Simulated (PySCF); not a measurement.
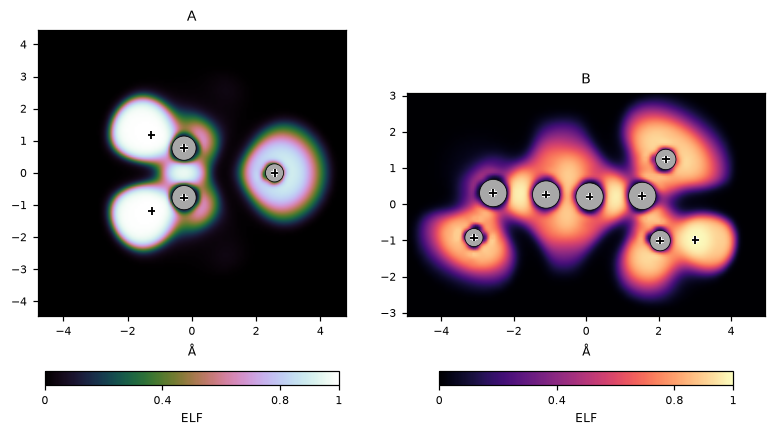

The electron localisation function of 2 systems, each on a plane through atoms (crosses mark nuclei in the plane; grey discs cover the cores).

These are results of PBE0/pcSseg-1, SCF density, gas phase, non-relativistic in PySCF 2.14.0, not measurements.

System 1: C₄HF₃O₂ (SMILES O=C(O)C#CC(F)(F)F), the plane of atoms O1, C2 and C4. Geometry: GFN2-xTB.

```xyz
10

O    -2.3915   -0.4177   -1.1748
C    -1.8960   -0.2612   -0.0968
O    -2.5530   -0.2390    1.0570
C    -0.4692   -0.0677    0.1092
C     0.7180    0.0827    0.2092
C     2.1598    0.2711    0.3583
F     2.5830    1.3689   -0.2796
F     2.8490   -0.7644   -0.1354
F     2.5138    0.4022    1.6433
H    -3.5050   -0.3704    0.9158
```

System 2: C₆H₁₀OS, the plane of atoms C4, C5 and H13. Geometry: GFN2-xTB.

```xyz
18

O    -0.5497   -0.1270    2.6727
S     0.3289    0.5221    1.7018
C     0.8888   -0.7424    0.4637
C    -0.4162   -1.3984    0.0458
C    -1.4346   -0.2526   -0.1072
C    -0.6796    1.0227    0.2264
C     0.4132    1.2990   -0.7924
C     1.4337    0.1517   -0.6375
H     1.6193   -1.4360    0.8738
H    -0.2897   -1.9608   -0.8810
H    -0.7402   -2.0906    0.8233
H    -2.2570   -0.3822    0.5965
H    -1.8509   -0.2065   -1.1150
H    -1.3232    1.8757    0.4288
H     0.8819    2.2626   -0.5886
H     0.0005    1.3361   -1.8018
H     2.4126    0.5412   -0.3546
H     1.5535   -0.4081   -1.5664
```

Which map belongs to which system?

Panel A is system 2, C₆H₁₀OS: the plane holds O, C and H. C–C (1.54 Å): the ELF peaks at about 0.95 between the atoms, as expected for a shared electron pair. Panel B is system 1, C₄HF₃O₂: the plane holds O, C, F and H. C–O (1.20 Å): the ELF peaks at about 0.85 between the atoms: a multiple bond.

Time and hardware: of two timed runs behind this (PBE0/pcSseg-1 NMR shielding; inputs of 10 to 18 atoms), the shorter took 14 s of wall time and the longer 27 s, on one thread of AMD EPYC 9R14 or Intel Xeon 6975P-C. The hosts were shared, so the times are rough.
